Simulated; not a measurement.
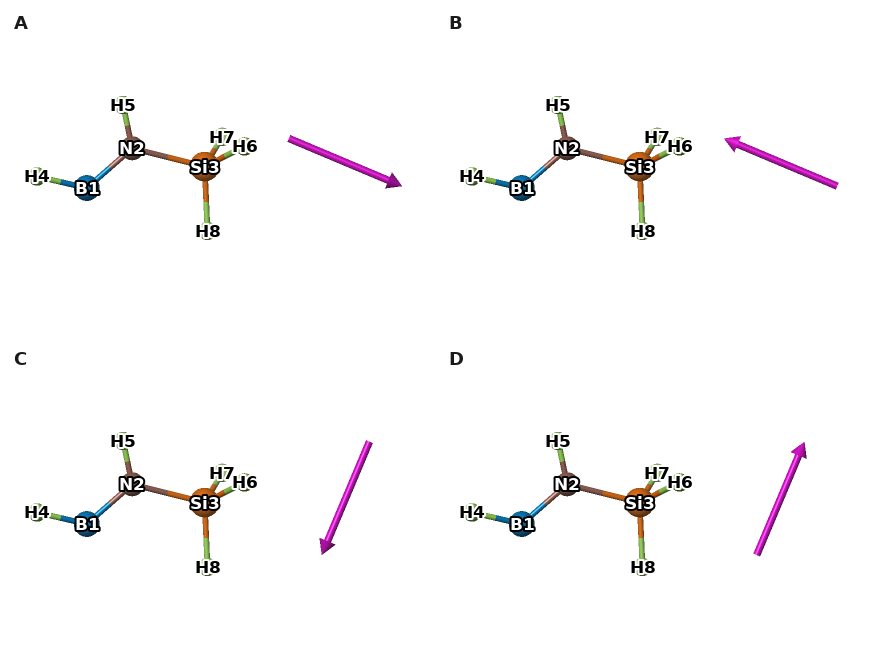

The same molecule four times, each with an arrow. State: neutral, doublet. The computed structure is the end point of a PBE0-D4/def2-TZVP optimisation. No frequency run is at hand to confirm it as a minimum. Properties computed with UKS PBE0-D4/def2-TZVP.

Which arrow points along the dipole moment, from the negative to the positive end?

D. The dipole moment is 1.87 D; it points from the side of H4 to the side of H6, H7 (the outermost atoms at the two ends).

Cost: the PBE0-D4/def2-TZVP run behind this (8 atoms in its input) took 21 s of wall time on 2 threads of Arm Neoverse V1. The host was shared with other jobs. The program was a development build.
